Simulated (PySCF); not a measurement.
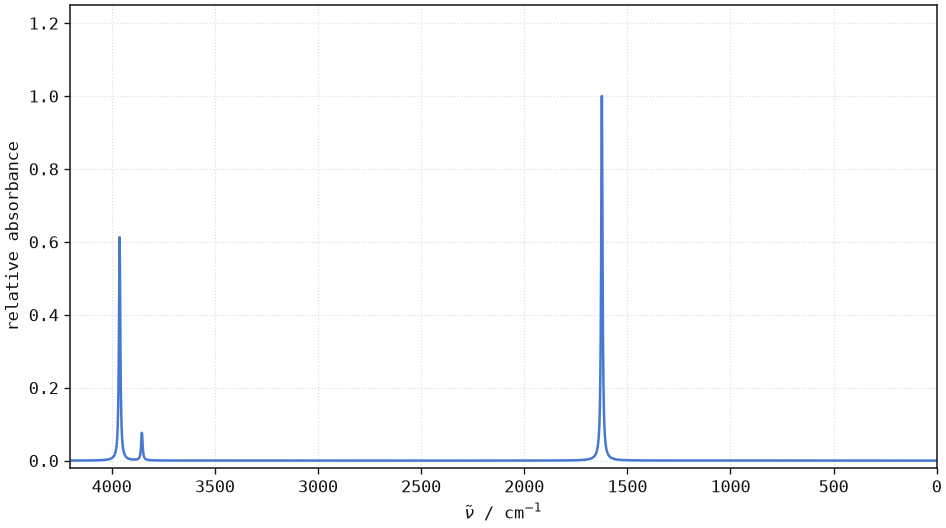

Unscaled harmonic wavenumbers and double-harmonic intensities, PBE0/def2-TZVP, PySCF, isolated molecule. Structures are the lowest points that the searches found. Degenerate modes count as one line, with their intensities summed. Lorentzian lines of 8 cm⁻¹ full width. Close modes add up in the curve.

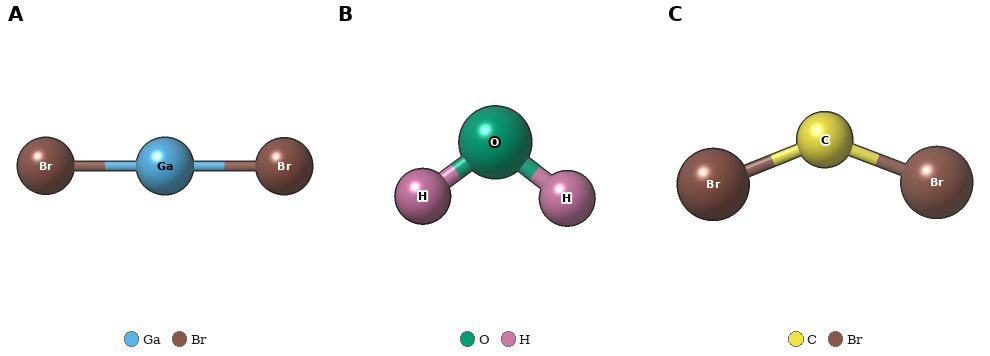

Question: Which molecule gives this infrared spectrum? The candidates are drawn in the second picture. Charge and spin: A +1 singlet; B neutral singlet; C +1 doublet.

Answer: Structure B, OH₂, singlet. It has its most intense lines at 1623.5, 3961.3 and 3853.5 cm⁻¹.

Timing: 3 of the runs behind this (PySCF; inputs of 3 atoms) took 4.2 s to 1.7 min of wall time each, on 2 threads of various AMD EPYC, Arm Neoverse and Intel Xeon processors. The hosts were shared with other jobs.
